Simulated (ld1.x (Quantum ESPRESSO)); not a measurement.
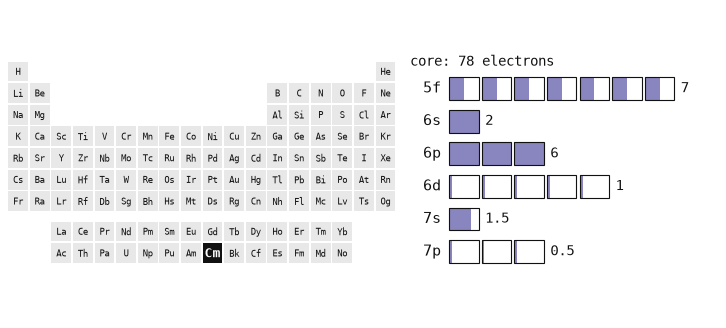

Left, the place of curium in the periodic table; right, the valence shells of the reference configuration: a box for each of the 2l + 1 orbitals, shaded by the share of the shell that is filled, with the electron count at the right.

## Run report: Cm, pseudopotential generation (part 1 of 2)

System: curium (Cm, Z = 96), core [Xe] 4f14 5d10, reference valence 5f7 6s2 6p6 6d1 7s1.5 7p0.5, valence charge 18.
Method: ultrasoft potential, PBE, scalar-relativistic, made with ld1.x (Quantum ESPRESSO) 7.5.

**The input**
```
 &input
   title='Cm', zed=96., rel=1, dft='PBE', iswitch=3,
   config='[Rn] 5f7 6d1 7s1.5 7p0.5',
   nld=4, rlderiv=4.10, eminld=-6.0, emaxld=5.0, deld=0.02
 /
 &inputp
   pseudotype=3, tm=.true., lloc=-1, rcloc=3.10,
   nlcc=.false.,
   which_augfun='PSQ', rmatch_augfun=1.00,
   file_pseudopw='Cm.UPF', file_wfcaegen='ae.wfc', file_wfcncgen='nc.wfc', file_beta='beta', file_chi='chi', file_wfcusgen='us.wfc'
 /
8
6S  1  0   2.00   0.00  1.70  1.90  0.0
7S  2  0   1.50   0.00  1.70  1.90  0.0
6P  2  1   6.00   0.00  2.20  2.35  0.0
7P  3  1   0.50   0.00  2.20  2.35  0.0
6D  3  2   1.00   0.00  3.00  3.80  0.0
6D  3  2   0.00   5.17  3.00  3.80  0.0
5F  4  3   7.00   0.00  1.00  1.30  0.0
5F  4  3   0.00  -0.10  1.00  1.30  0.0
 &test
   configts(1)='5f7 6s2 6p6 6d1 7s1.5 7p0.5'
 /
```

**Input of the test run**
```
 &input
   title='Cm', zed=96., rel=1, dft='PBE', iswitch=2,
   config='[Rn] 5f7 6d1 7s1.5 7p0.5'
 /
 &test
   file_pseudo='Cm.UPF', nconf=8,
   configts(1)='5f7 6s2 6p6 6d1 7s1.5 7p0.5',
   configts(2)='5f7 6s2 6p6 6d1 7s2 7p0',
   configts(3)='5f7 6s2 6p6 6d1 7s1 7p0',
   configts(4)='5f7 6s2 6p6 6d1 7s0 7p0',
   configts(5)='5f6 6s2 6p6 6d0 7s0 7p0',
   configts(6)='5f7 6s2 6p6 6d1.5 7s1.5 7p0',
   configts(7)='5f7 6s2 6p6 6d1 7s0 7p2',
   configts(8)='5f7 6s2 6p6 6d0 7s0 7p0'
 /
```

Launched with:
```bash
ld1.x < Cm.in > Cm.out
```

**The program's output**
```
     Program LD1 v.7.5
     --------------------------- All-electron run ----------------------------

     Cm
     scalar relativistic calculation

     atomic number is 96.00
     dft =PBE   lsd =0 sic =0 latt =0  beta=0.20 tr2=1.0E-14
     Exchange-correlation= PBE
                           (   1   4   3   4   0   0   0)
     mesh =1295 r(mesh) = 100.54967 a.u. xmin = -7.00 dx = 0.01250
     1 Ry =  13.60569312 eV, c = 137.03599908

     n l     nl                  e(Ry)          e(Ha)          e(eV)
     1 0     1S 1( 2.00)     -9480.3448     -4740.1724   -128986.6620
     2 0     2S 1( 2.00)     -1802.2508      -901.1254    -24520.8710
     2 1     2P 1( 6.00)     -1471.8327      -735.9163    -20025.3037
     3 0     3S 1( 2.00)      -461.4972      -230.7486     -6278.9887
     3 1     3P 1( 6.00)      -370.7940      -185.3970     -5044.9091
     4 0     4S 1( 2.00)      -120.7692       -60.3846     -1643.1487
     4 1     4P 1( 6.00)       -91.2227       -45.6113     -1241.1479
     3 2     3D 1(10.00)      -297.7245      -148.8623     -4050.7484
     5 0     5S 1( 2.00)       -27.5713       -13.7857      -375.1273
     5 1     5P 1( 6.00)       -18.2495        -9.1247      -248.2965
     4 2     4D 1(10.00)       -63.4320       -31.7160      -863.0364
     6 0     6S 1( 2.00)        -4.1798        -2.0899       -56.8691
     5 2     5D 1(10.00)        -8.9557        -4.4778      -121.8485
     4 3     4F 1(14.00)       -34.6265       -17.3132      -471.1174
     6 1     6P 1( 6.00)        -1.9668        -0.9834       -26.7600
     5 3     5F 1( 7.00)        -0.5589        -0.2795        -7.6049
     6 2     6D 1( 1.00)        -0.1928        -0.0964        -2.6231
     7 0     7S 1( 1.50)        -0.3699        -0.1850        -5.0329
     7 1     7P 1( 0.50)        -0.1089        -0.0544        -1.4810

     final scf error:  3.8E-15 reached in  32 iterations

     Etot =  -62451.189727 Ry,  -31225.594864 Ha, -849691.722595 eV

     Ekin =   75031.668403 Ry,   37515.834202 Ha, 1020857.854801 eV
     Encl = -159521.321106 Ry,  -79760.660553 Ha,-2170398.141547 eV
     Eh   =   23058.407742 Ry,   11529.203871 Ha,  313725.619647 eV
     Exc  =   -1019.944767 Ry,    -509.972383 Ha,  -13877.055496 eV

     normalization and overlap integrals

     s(1S/1S) =  1.000000  <r> =   0.0128  <r2> =    0.0002  r(max) =   0.0075
     s(2S/2S) =  1.000000  <r> =   0.0536  <r2> =    0.0034  r(max) =   0.0450
     s(2P/2P) =  1.000000  <r> =   0.0506  <r2> =    0.0031  r(max) =   0.0392
     s(3S/3S) =  1.000000  <r> =   0.1385  <r2> =    0.0220  r(max) =   0.1285
     s(3P/3P) =  1.000000  <r> =   0.1439  <r2> =    0.0240  r(max) =   0.1318
     s(4S/4S) =  1.000000  <r> =   0.2986  <r2> =    0.1006  r(max) =   0.2860
     s(4P/4P) =  1.000000  <r> =   0.3237  <r2> =    0.1189  r(max) =   0.3082
     s(3D/3D) =  1.000000  <r> =   0.1312  <r2> =    0.0201  r(max) =   0.1079
     s(5S/5S) =  1.000000  <r> =   0.6128  <r2> =    0.4196  r(max) =   0.5831
     s(5P/5P) =  1.000000  <r> =   0.6923  <r2> =    0.5377  r(max) =   0.6526
     s(4D/4D) =  1.000000  <r> =   0.3351  <r2> =    0.1291  r(max) =   0.3082
     s(6S/6S) =  1.000000  <r> =   1.3433  <r2> =    2.0160  r(max) =   1.2345
     s(5D/5D) =  1.000000  <r> =   0.8043  <r2> =    0.7343  r(max) =   0.7303
     s(4F/4F) =  1.000000  <r> =   0.3275  <r2> =    0.1250  r(max) =   0.2653
     s(6P/6P) =  1.000000  <r> =   1.6801  <r2> =    3.1816  r(max) =   1.4891
     s(5F/5F) =  1.000000  <r> =   1.2284  <r2> =    1.8649  r(max) =   0.9145
     s(6D/6D) =  1.000000  <r> =   3.1048  <r2> =   11.7224  r(max) =   2.2214
     s(7S/7S) =  1.000000  <r> =   3.7772  <r2> =   16.1675  r(max) =   3.2322
     s(7P/7P) =  1.000000  <r> =   5.8213  <r2> =   39.0896  r(max) =   4.7028

     ------------------------ End of All-electron run ------------------------

     --------------------- Generating US pseudopotential ---------------------

      Generating local potential from pseudized AE potential:
      Matching radius rcloc =   3.1000

      Local pseudo, rcloc= 3.113 Estimated cut-off energy=     2.54 Ry
      Wfc-us  6S rcutus= 1.888  Estimated cut-off energy=    15.09 Ry
      Wfc-us  7S rcutus= 1.888  Estimated cut-off energy=    28.71 Ry
      Wfc-us  6P rcutus= 2.365  Estimated cut-off energy=    15.06 Ry
      Wfc-us  7P rcutus= 2.365  Estimated cut-off energy=    26.46 Ry
      Wfc-us  6D rcutus= 3.802  Estimated cut-off energy=     8.03 Ry
      Wfc-us  6D rcutus= 3.802  Estimated cut-off energy=    15.06 Ry
      Wfc-us  5F rcutus= 1.298  Estimated cut-off energy=    93.07 Ry
      Wfc-us  5F rcutus= 1.298  Estimated cut-off energy=    94.78 Ry

     Q pseudized with Bessel functions
     Expected ecutrho=     570.3127 due to l1=  3   l2=  3

     ------------------- End of pseudopotential generation -------------------

     --------------------------- All-electron run ----------------------------

     Cm
     scalar relativistic calculation

     atomic number is 96.00
     dft =PBE   lsd =0 sic =0 latt =0  beta=0.20 tr2=1.0E-14
     Exchange-correlation= PBE
                           (   1   4   3   4   0   0   0)
     mesh =1295 r(mesh) = 100.54967 a.u. xmin = -7.00 dx = 0.01250
     1 Ry =  13.60569312 eV, c = 137.03599908

     n l     nl                  e(Ry)          e(Ha)          e(eV)
     1 0     1S 1( 2.00)     -9480.3448     -4740.1724   -128986.6620
     2 0     2S 1( 2.00)     -1802.2508      -901.1254    -24520.8710
     2 1     2P 1( 6.00)     -1471.8327      -735.9163    -20025.3037
     3 0     3S 1( 2.00)      -461.4972      -230.7486     -6278.9887
     3 1     3P 1( 6.00)      -370.7940      -185.3970     -5044.9091
     4 0     4S 1( 2.00)      -120.7692       -60.3846     -1643.1487
     4 1     4P 1( 6.00)       -91.2227       -45.6113     -1241.1479
     3 2     3D 1(10.00)      -297.7245      -148.8623     -4050.7484
     5 0     5S 1( 2.00)       -27.5713       -13.7857      -375.1273
     5 1     5P 1( 6.00)       -18.2495        -9.1247      -248.2965
     4 2     4D 1(10.00)       -63.4320       -31.7160      -863.0364
     6 0     6S 1( 2.00)        -4.1798        -2.0899       -56.8691
     5 2     5D 1(10.00)        -8.9557        -4.4778      -121.8485
     4 3     4F 1(14.00)       -34.6265       -17.3132      -471.1174
     6 1     6P 1( 6.00)        -1.9668        -0.9834       -26.7600
     5 3     5F 1( 7.00)        -0.5589        -0.2795        -7.6049
     6 2     6D 1( 1.00)        -0.1928        -0.0964        -2.6231
     7 0     7S 1( 1.50)        -0.3699        -0.1850        -5.0329
     7 1     7P 1( 0.50)        -0.1089        -0.0544        -1.4810

     final scf error:  3.8E-15 reached in  32 iterations

     Etot =  -62451.189727 Ry,  -31225.594864 Ha, -849691.722595 eV

     Ekin =   75031.668403 Ry,   37515.834202 Ha, 1020857.854801 eV
     Encl = -159521.321106 Ry,  -79760.660553 Ha,-2170398.141547 eV
     Eh   =   23058.407742 Ry,   11529.203871 Ha,  313725.619647 eV
     Exc  =   -1019.944767 Ry,    -509.972383 Ha,  -13877.055496 eV

     normalization and overlap integrals

     s(1S/1S) =  1.000000  <r> =   0.0128  <r2> =    0.0002  r(max) =   0.0075
     s(2S/2S) =  1.000000  <r> =   0.0536  <r2> =    0.0034  r(max) =   0.0450
     s(2P/2P) =  1.000000  <r> =   0.0506  <r2> =    0.0031  r(max) =   0.0392
     s(3S/3S) =  1.000000  <r> =   0.1385  <r2> =    0.0220  r(max) =   0.1285
     s(3P/3P) =  1.000000  <r> =   0.1439  <r2> =    0.0240  r(max) =   0.1318
     s(4S/4S) =  1.000000  <r> =   0.2986  <r2> =    0.1006  r(max) =   0.2860
     s(4P/4P) =  1.000000  <r> =   0.3237  <r2> =    0.1189  r(max) =   0.3082
     s(3D/3D) =  1.000000  <r> =   0.1312  <r2> =    0.0201  r(max) =   0.1079
     s(5S/5S) =  1.000000  <r> =   0.6128  <r2> =    0.4196  r(max) =   0.5831
     s(5P/5P) =  1.000000  <r> =   0.6923  <r2> =    0.5377  r(max) =   0.6526
     s(4D/4D) =  1.000000  <r> =   0.3351  <r2> =    0.1291  r(max) =   0.3082
     s(6S/6S) =  1.000000  <r> =   1.3433  <r2> =    2.0160  r(max) =   1.2345
     s(5D/5D) =  1.000000  <r> =   0.8043  <r2> =    0.7343  r(max) =   0.7303
     s(4F/4F) =  1.000000  <r> =   0.3275  <r2> =    0.1250  r(max) =   0.2653
     s(6P/6P) =  1.000000  <r> =   1.6801  <r2> =    3.1816  r(max) =   1.4891
     s(5F/5F) =  1.000000  <r> =   1.2284  <r2> =    1.8649  r(max) =   0.9145
     s(6D/6D) =  1.000000  <r> =   3.1048  <r2> =   11.7224  r(max) =   2.2214
     s(7S/7S) =  1.000000  <r> =   3.7772  <r2> =   16.1675  r(max) =   3.2322
     s(7P/7P) =  1.000000  <r> =   5.8213  <r2> =   39.0896  r(max) =   4.7028

     ------------------------ End of All-electron run ------------------------

     Computing logarithmic derivative in   4.12440
     Computing logarithmic derivative in   4.12440
     Computing the partial wave expansion
     R is outside the sphere for l=    0 j= 0.00
     R is outside the sphere for l=    0 j= 0.00
     R is outside the sphere for l=    1 j= 0.00
     R is outside the sphere for l=    1 j= 0.00
     R is outside the sphere for l=    2 j= 0.00
     R is outside the sphere for l=    2 j= 0.00
     R is outside the sphere for l=    3 j= 0.00
     R is outside the sphere for l=    3 j= 0.00

     ---------------------- Testing the pseudopotential ----------------------

     Cm
     scalar relativistic calculation

     atomic number is 96.00   valence charge is 18.00
     dft =PBE   lsd =0 sic =0 latt =0  beta=0.20 tr2=1.0E-14
     mesh =1295 r(mesh) = 100.54967 xmin = -7.00 dx = 0.01250

     n l     nl             e AE (Ry)        e PS (Ry)    De AE-PS (Ry)
     4 3     5F   1( 7.00)       -0.55895       -0.55891       -0.00004
     1 0     6S   1( 2.00)       -4.17980       -4.17978       -0.00002
     2 1     6P   1( 6.00)       -1.96682       -1.96680       -0.00002
     3 2     6D   1( 1.00)       -0.19279       -0.19278       -0.00001
     2 0     7S   1( 1.50)       -0.36991       -0.36991       -0.00000
     3 1     7P   1( 0.50)       -0.10885       -0.10885       -0.00000

     eps = 7.2E-15  iter = 14

     Etot =  -62451.189727 Ry,  -31225.594864 Ha, -849691.722595 eV
     Etotps =  -191.192630 Ry,     -95.596315 Ha,   -2601.308250 eV

     Ekin =     101.750118 Ry,      50.875059 Ha,    1384.380877 eV
     Encl =    -372.123233 Ry,    -186.061616 Ha,   -5062.994506 eV
     Ehrt =     172.238031 Ry,      86.119016 Ha,    2343.417799 eV
     Ecxc =     -19.559577 Ry,      -9.779789 Ha,    -266.121603 eV
     Epseu=     -73.497969 Ry,     -36.748985 Ha,    -999.990817 eV

     ---------------------- End of pseudopotential test ----------------------
```

**Output of the test run (extracts)**
```
     ---------------------- Testing the pseudopotential ----------------------

     Cm
     scalar relativistic calculation

     atomic number is 96.00   valence charge is 18.00
     dft =PBE   lsd =0 sic =0 latt =0  beta=0.20 tr2=1.0E-14
     mesh =1295 r(mesh) = 100.54967 xmin = -7.00 dx = 0.01250

     n l     nl             e AE (Ry)        e PS (Ry)    De AE-PS (Ry)
     4 3     5F   1( 7.00)       -0.55895       -0.55891       -0.00004
     1 0     6S   1( 2.00)       -4.17980       -4.17978       -0.00002
     2 1     6P   1( 6.00)       -1.96682       -1.96680       -0.00002
     3 2     6D   1( 1.00)       -0.19279       -0.19278       -0.00001
     2 0     7S   1( 1.50)       -0.36991       -0.36991       -0.00000
     3 1     7P   1( 0.50)       -0.10885       -0.10885       -0.00000

     eps = 6.9E-15  iter = 14

     Etot =  -62451.189727 Ry,  -31225.594864 Ha, -849691.722594 eV
     Etotps =  -191.192630 Ry,     -95.596315 Ha,   -2601.308250 eV

     Ekin =     101.750118 Ry,      50.875059 Ha,    1384.380877 eV
     Encl =    -372.123233 Ry,    -186.061616 Ha,   -5062.994506 eV
     Ehrt =     172.238031 Ry,      86.119016 Ha,    2343.417799 eV
     Ecxc =     -19.559577 Ry,      -9.779789 Ha,    -266.121603 eV
     Epseu=     -73.497969 Ry,     -36.748985 Ha,    -999.990817 eV

     ---------------------- End of pseudopotential test ----------------------

     ---------------------- Testing the pseudopotential ----------------------

     Cm
     scalar relativistic calculation

     atomic number is 96.00   valence charge is 18.00
     dft =PBE   lsd =0 sic =0 latt =0  beta=0.20 tr2=1.0E-14
     mesh =1295 r(mesh) = 100.54967 xmin = -7.00 dx = 0.01250

     n l     nl             e AE (Ry)        e PS (Ry)    De AE-PS (Ry)
     4 3     5F   1( 7.00)       -0.49976       -0.49675       -0.00301
     1 0     6S   1( 2.00)       -4.11977       -4.12095        0.00118
     2 1     6P   1( 6.00)       -1.90726       -1.90713       -0.00013
     3 2     6D   1( 1.00)       -0.14747       -0.14679       -0.00068
     2 0     7S   1( 2.00)       -0.33269       -0.33257       -0.00012
     3 1     7P   1( 0.00)       -0.08176       -0.08167       -0.00009

     eps = 9.9E-15  iter = 23

     Etot =  -62451.317564 Ry,  -31225.658782 Ha, -849693.461907 eV
     Etotps =  -191.320542 Ry,     -95.660271 Ha,   -2603.048576 eV
     dEtot_ae =      -0.127837 Ry
     dEtot_ps =      -0.127912 Ry,   Delta E=       0.000074 Ry

     Ekin =     101.750205 Ry,      50.875103 Ha,    1384.382066 eV
     Encl =    -373.233169 Ry,    -186.616585 Ha,   -5078.095965 eV
     Ehrt =     173.287185 Ry,      86.643592 Ha,    2357.692260 eV
     Ecxc =     -19.617128 Ry,      -9.808564 Ha,    -266.904629 eV
     Epseu=     -73.507634 Ry,     -36.753817 Ha,   -1000.122309 eV

     ---------------------- End of pseudopotential test ----------------------

     ---------------------- Testing the pseudopotential ----------------------

     Cm
     scalar relativistic calculation

     atomic number is 96.00   valence charge is 18.00
     dft =PBE   lsd =0 sic =0 latt =0  beta=0.20 tr2=1.0E-14
     mesh =1295 r(mesh) = 100.54967 xmin = -7.00 dx = 0.01250

     n l     nl             e AE (Ry)        e PS (Ry)    De AE-PS (Ry)
     4 3     5F   1( 7.00)       -0.97118       -0.97612        0.00493
     1 0     6S   1( 2.00)       -4.59271       -4.59304        0.00033
     2 1     6P   1( 6.00)       -2.37968       -2.38126        0.00158
     3 2     6D   1( 1.00)       -0.57550       -0.57685        0.00135
     2 0     7S   1( 1.00)       -0.72665       -0.72744        0.00079
     3 1     7P   1( 0.00)       -0.40269       -0.40321        0.00052

     eps = 6.1E-15  iter = 41

     Etot =  -62450.792676 Ry,  -31225.396338 Ha, -849686.320443 eV
     Etotps =  -190.795097 Ry,     -95.397548 Ha,   -2595.899538 eV
     dEtot_ae =       0.397051 Ry
     dEtot_ps =       0.397533 Ry,   Delta E=      -0.000482 Ry

     Ekin =     101.379596 Ry,      50.689798 Ha,    1379.339674 eV
     Encl =    -364.629671 Ry,    -182.314836 Ha,   -4961.039411 eV
     Ehrt =     165.025845 Ry,      82.512923 Ha,    2245.291010 eV
     Ecxc =     -19.308081 Ry,      -9.654041 Ha,    -262.699827 eV
     Epseu=     -73.262786 Ry,     -36.631393 Ha,    -996.790983 eV

     ---------------------- End of pseudopotential test ----------------------

     ---------------------- Testing the pseudopotential ----------------------

     Cm
     scalar relativistic calculation

     atomic number is 96.00   valence charge is 18.00
     dft =PBE   lsd =0 sic =0 latt =0  beta=0.20 tr2=1.0E-14
     mesh =1295 r(mesh) = 100.54967 xmin = -7.00 dx = 0.01250

     n l     nl             e AE (Ry)        e PS (Ry)    De AE-PS (Ry)
     4 3     5F   1( 7.00)       -1.51824       -1.53013        0.01189  !
     1 0     6S   1( 2.00)       -5.14254       -5.14629        0.00374
     2 1     6P   1( 6.00)       -2.92535       -2.93105        0.00571  !
     3 2     6D   1( 1.00)       -1.06752       -1.06992        0.00239
     2 0     7S   1( 0.00)       -1.16813       -1.17090        0.00277
     3 1     7P   1( 0.00)       -0.77348       -0.77577        0.00229

     eps = 6.0E+02  iter =201

     Etot =  -62449.849555 Ry,  -31224.924777 Ha, -849673.488621 eV
     Etotps =  -189.849728 Ry,     -94.924864 Ha,   -2583.037140 eV
     dEtot_ae =       1.340172 Ry
     dEtot_ps =       1.342902 Ry,   Delta E=      -0.002730 Ry

     Ekin =     100.821532 Ry,      50.410766 Ha,    1371.746824 eV
     Encl =    -354.611280 Ry,    -177.305640 Ha,   -4824.732256 eV
     Ehrt =     155.927765 Ry,      77.963883 Ha,    2121.505326 eV
     Ecxc =     -18.967815 Ry,      -9.483907 Ha,    -258.070269 eV
     Epseu=     -73.019930 Ry,     -36.509965 Ha,    -993.486764 eV

     ---------------------- End of pseudopotential test ----------------------

     ---------------------- Testing the pseudopotential ----------------------

     Cm
     scalar relativistic calculation

     atomic number is 96.00   valence charge is 18.00
     dft =PBE   lsd =0 sic =0 latt =0  beta=0.20 tr2=1.0E-14
     mesh =1295 r(mesh) = 100.54967 xmin = -7.00 dx = 0.01250

     n l     nl             e AE (Ry)        e PS (Ry)    De AE-PS (Ry)
     4 3     5F   1( 6.00)       -3.39073       -3.36232       -0.02841  !
     1 0     6S   1( 2.00)       -6.97664       -7.00626        0.02962  !
     2 1     6P   1( 6.00)       -4.64840       -4.66128        0.01289  !
     3 2     6D   1( 0.00)       -2.51788       -2.48405       -0.03383  !
     2 0     7S   1( 0.00)       -2.38381       -2.39356        0.00975  !
     3 1     7P   1( 0.00)       -1.79160       -1.79593        0.00433

     eps = 5.6E-16  iter = 12

     Etot =  -62445.653841 Ry,  -31222.826920 Ha, -849616.403025 eV
     Etotps =  -185.672487 Ry,     -92.836244 Ha,   -2526.202880 eV
     dEtot_ae =       5.535886 Ry
     dEtot_ps =       5.520143 Ry,   Delta E=       0.015743 Ry

     Ekin =      95.816227 Ry,      47.908113 Ha,    1303.646175 eV
     Encl =    -321.991383 Ry,    -160.995692 Ha,   -4380.915950 eV
     Ehrt =     128.709140 Ry,      64.354570 Ha,    1751.177057 eV
     Ecxc =     -17.177101 Ry,      -8.588551 Ha,    -233.706367 eV
     Epseu=     -71.029369 Ry,     -35.514684 Ha,    -966.403796 eV

     ---------------------- End of pseudopotential test ----------------------

     ---------------------- Testing the pseudopotential ----------------------

     Cm
     scalar relativistic calculation

     atomic number is 96.00   valence charge is 18.00
     dft =PBE   lsd =0 sic =0 latt =0  beta=0.20 tr2=1.0E-14
     mesh =1295 r(mesh) = 100.54967 xmin = -7.00 dx = 0.01250

     n l     nl             e AE (Ry)        e PS (Ry)    De AE-PS (Ry)
     4 3     5F   1( 7.00)       -0.47073       -0.46942       -0.00131
     1 0     6S   1( 2.00)       -4.08909       -4.08569       -0.00340
     2 1     6P   1( 6.00)       -1.87956       -1.87714       -0.00242
     3 2     6D   1( 1.50)       -0.13271       -0.13157       -0.00114
     2 0     7S   1( 1.50)       -0.32241       -0.32159       -0.00082
     3 1     7P   1( 0.00)       -0.07908       -0.07890       -0.00017

     eps = 9.4E-15  iter = 29

     Etot =  -62451.223931 Ry,  -31225.611966 Ha, -849692.187964 eV
     Etotps =  -191.226569 Ry,     -95.613285 Ha,   -2601.770019 eV
     dEtot_ae =      -0.034204 Ry
     dEtot_ps =      -0.033939 Ry,   Delta E=      -0.000265 Ry

     Ekin =     101.403102 Ry,      50.701551 Ha,    1379.659494 eV
     Encl =    -373.793281 Ry,    -186.896641 Ha,   -5085.716676 eV
     Ehrt =     173.781776 Ry,      86.890888 Ha,    2364.421510 eV
     Ecxc =     -19.666352 Ry,      -9.833176 Ha,    -267.574351 eV
     Epseu=     -72.951814 Ry,     -36.475907 Ha,    -992.559996 eV
```

(Continued in part 2.) Outcome of the run: generated.

Cost: the calculation behind this took 4.8 s of wall time on one thread (processor not recorded).
